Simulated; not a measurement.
Input

```
crystal:
  periodic: [false, false, false]
  atoms:
    - {symbol: Hf, position_ang: [0.006765, -0.004247, -1.814771]}
    - {symbol: C, position_ang: [-1.536426, -2.240130, 0.392329]}
    - {symbol: C, position_ang: [-0.700318, -0.998077, 0.369801]}
    - {symbol: C, position_ang: [0.732950, -0.969647, 0.361338]}
    - {symbol: C, position_ang: [1.626884, -2.173174, 0.368829]}
    - {symbol: C, position_ang: [1.153953, 0.399914, 0.367246]}
    - {symbol: C, position_ang: [2.572617, 0.877837, 0.392281]}
    - {symbol: C, position_ang: [-0.020663, 1.217704, 0.356976]}
    - {symbol: C, position_ang: [-0.077863, 2.715445, 0.351699]}
    - {symbol: C, position_ang: [-1.165777, 0.354143, 0.363266]}
    - {symbol: C, position_ang: [-2.588778, 0.822788, 0.366052]}
    - {symbol: H, position_ang: [-1.551133, -2.684800, 1.402593]}
    - {symbol: H, position_ang: [-1.150113, -3.001117, -0.302757]}
    - {symbol: H, position_ang: [-2.578482, -2.035277, 0.107275]}
    - {symbol: H, position_ang: [2.609138, -1.956756, -0.077427]}
    - {symbol: H, position_ang: [1.182862, -3.013515, -0.186699]}
    - {symbol: H, position_ang: [1.808568, -2.524856, 1.399834]}
    - {symbol: H, position_ang: [2.670482, 1.887375, -0.031833]}
    - {symbol: H, position_ang: [2.956060, 0.912879, 1.426665]}
    - {symbol: H, position_ang: [3.234535, 0.218082, -0.187242]}
    - {symbol: H, position_ang: [0.879410, 3.160865, 0.043215]}
    - {symbol: H, position_ang: [-0.311505, 3.105158, 1.358235]}
    - {symbol: H, position_ang: [-0.856829, 3.087840, -0.332239]}
    - {symbol: H, position_ang: [-2.740368, 1.654269, -0.340208]}
    - {symbol: H, position_ang: [-2.883512, 1.180221, 1.368688]}
    - {symbol: H, position_ang: [-3.285294, 0.018473, 0.086376]}
    - {symbol: F, position_ang: [1.755462, 0.377668, -2.548243]}
    - {symbol: F, position_ang: [-1.204923, 1.326813, -2.526784]}
    - {symbol: F, position_ang: [-0.537693, -1.715858, -2.534503]}
basis:
  gaussian: {orbitals: def2-TZVP, initial_orbitals: start.molden}
hamiltonian: {xc: pbe0, dispersion: d4}
scf: {omitted_lower_state_checks: [starts]}
output: {forces: true, orbitals: {seedname: orbitals}}
```

Launched as:

```sh
dft run in.yaml --threads 4 --pin off --events-out ev --progress --plain --max-ram 6963MiB
```

Geometry: r2SCAN-D4/def2-SVP; core potentials replace the inner electrons of Hf.

Theory: RKS PBE0-D4/def2-TZVP.

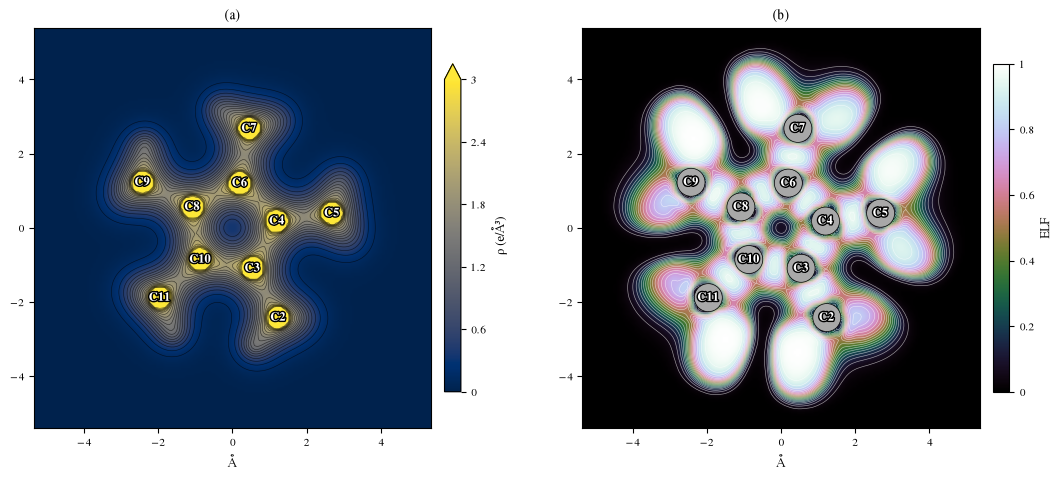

C$_{10}$H$_{15}$F$_{3}$Hf (HfCp*F3). (a) electron density; (b) ELF on the plane of atoms C4, C3 and C10. Grey discs cover the atomic cores in the ELF map.

### Interpret the plot.

- Atoms in the plane: C.
- C–C (1.43 Å): ρ at the midpoint is about 2 e/Å³; the ELF peaks at about 0.95 between the atoms; a covalent bond.
- C–C (1.50 Å): the density is about 1.7 e/Å³ at the midpoint; the ELF peaks at about 0.95 between the atoms, as expected for localised, covalent bonding.

The PBE0-D4/def2-TZVP single point behind this (29 atoms in its input) took 75 s on 4 threads of Arm Neoverse V1. The host was shared with other jobs. The program was a development build.
